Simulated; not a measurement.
# HF/aug-cc-pVTZ run of GaBr (SMILES [Ga][Br])

What is the electronic atomisation energy of GaBr at HF/aug-cc-pVTZ? 

The results are computed with an electronic-structure code.

34 further runs of the same task are left out: 34 set aside as unsound or not needed.

## (1) Starting point

GaBr: 2 atoms, total charge 0, spin state singlet. SMILES: `[Ga][Br]`. The coordinates come from a PBE0-D4/def2-TZVP relaxation.

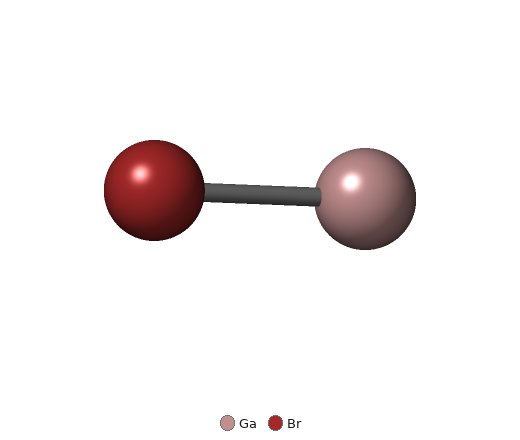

The structure, seen from a chosen angle (gallium pink, bromine red).

## (2) The energy at HF/aug-cc-pVTZ

The input, input.yaml:

```yaml
crystal:
  periodic: [false, false, false]
  atoms:
    - {symbol: Ga, position_ang: [-0.000000, -0.000000, 0.013830]}
    - {symbol: Br, position_ang: [0.000000, 0.000000, 2.388120]}
basis:
  gaussian:
    orbitals: aug-cc-pVTZ
total_charge: 0
hamiltonian:
  xc: hf
accuracy: high
output: {orbitals: {seedname: orbitals}}
```

Started as:

```bash
$ dft run input.yaml --threads 1 --pin off --max-ram 3480MiB --events-out events.jsonl --progress --plain --runs-dir runs
```

What it wrote:

```text
Warning: RAYON_NUM_THREADS=1 ignored (pool sized by the plan → 1); use --threads N
Functional definition: HF
  name "HF"
  exchange = exact_x
  correlation = 0
1523 factors; integrals over basis functions are off by at most 4.5e-9 eV
mean field evaluation 1: about -122336.8877 eV, gradient 1.2e1 eV
mean field evaluation 2: about -122336.9452 eV, gradient 1.3e1 eV
mean field evaluation 4: about -122337.6390 eV, gradient 1.2e0 eV
mean field evaluation 8: about -122337.6525 eV, gradient 1.2e-4 eV
mean field evaluation 16: about -122337.6525 eV, gradient 7.7e-9 eV
mean field -122337.65246997 eV, -4495.8258048322 hartree, gradient 7.7e-9 eV, S^2 0.000000; 0 other end points of the search recorded, 0 dependent functions left out
reference -122337.65246997 eV, -4495.8258048322 hartree; 33, 33 occupied and 85, 85 virtual orbitals, 1523 factors
Total energy: -122337.65246997 eV, -4495.8258048322 hartree
```

Wall time 6 s (1 thread of Arm Neoverse V1, shared host); peak memory 0.3 GiB.

## (3) The Br atom

The input, job.yaml:

```yaml
crystal:
  periodic: [false, false, false]
  atoms:
    - {symbol: Br, position_ang: [0.000000, 0.000000, 0.000000]}
basis:
  gaussian:
    orbitals: aug-cc-pVTZ
magnetization:
  spin_polarized: true
  initial_magnetization: 1
hamiltonian:
  xc: hf
accuracy: high
```

Run the same way, it converges to -2572.44550 Eh (log not shown).

## (4) The Ga atom, same level

The input, in.yaml:

```yaml
crystal:
  periodic: [false, false, false]
  atoms:
    - symbol: Ga
      position_ang: [0.000000, 0.000000, 0.000000]
basis:
  gaussian:
    orbitals: aug-cc-pVTZ
magnetization:
  spin_polarized: true
  initial_magnetization: 1
hamiltonian:
  xc: hf
accuracy: high
```

Run the same way, it converges to -1923.26202 Eh (log not shown).

## (5) What came out

At HF/aug-cc-pVTZ:

```
                     quantity           value
       molecule: total energy  -4495.82580 Eh
        molecule: HOMO energy        -9.34 eV
        molecule: LUMO energy         0.42 eV
      molecule: HOMO–LUMO gap         9.77 eV
        Br atom: total energy  -2572.44550 Eh
                Br atom: ⟨S²⟩           0.760
        Ga atom: total energy  -1923.26202 Eh
                Ga atom: ⟨S²⟩           0.763
electronic atomisation energy        3.219 eV
```

What this shows: Taking the molecule apart into free atoms costs 3.22 eV (311 kJ/mol), before zero-point energy and without spin-orbit coupling. Hartree–Fock lacks the correlation of the bonding pairs, which as a rule makes this value much too low; in minimal bases other errors can mask that.
